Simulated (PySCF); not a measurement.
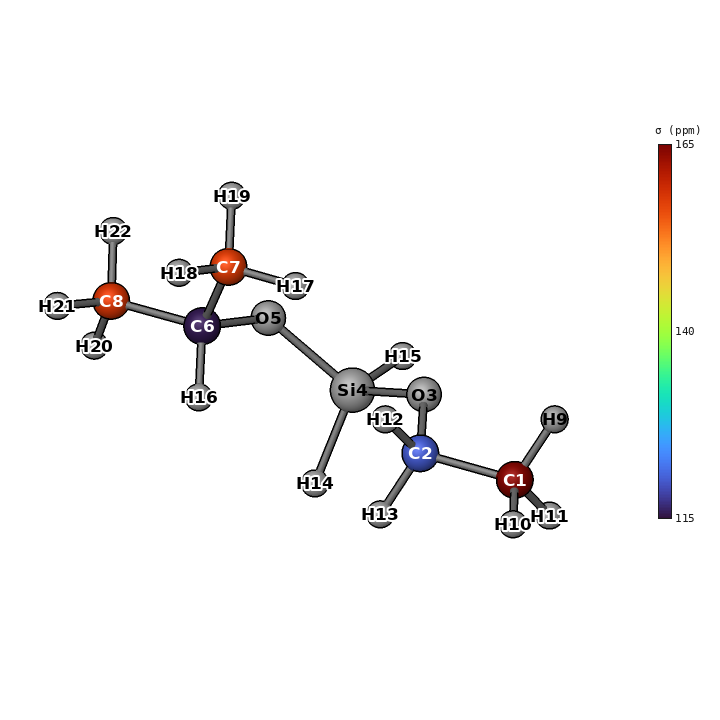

Atoms are coloured by their isotropic NMR shieldings (C only, the others grey). Computed geometry: PBE0-D3(BJ)/def2-SVP optimisation. No frequency run is at hand to confirm it as a minimum. Method: GIAO PBE0/pcSseg-1 NMR shielding, non-relativistic, IEF-PCM acetone (PySCF 2.14.0).

Give the isotropic NMR shieldings of the C atoms atom by atom.

| atom | σ (ppm) |
| --- | --- |
| C1 | 164.3 |
| C2 | 120.1 |
| C6 | 115.7 |
| C7 | 157.4 |
| C8 | 158.0 |

Run time: the PBE0/pcSseg-1 NMR shielding run behind this (22 atoms in its input) took 37 s on one thread (processor not recorded).
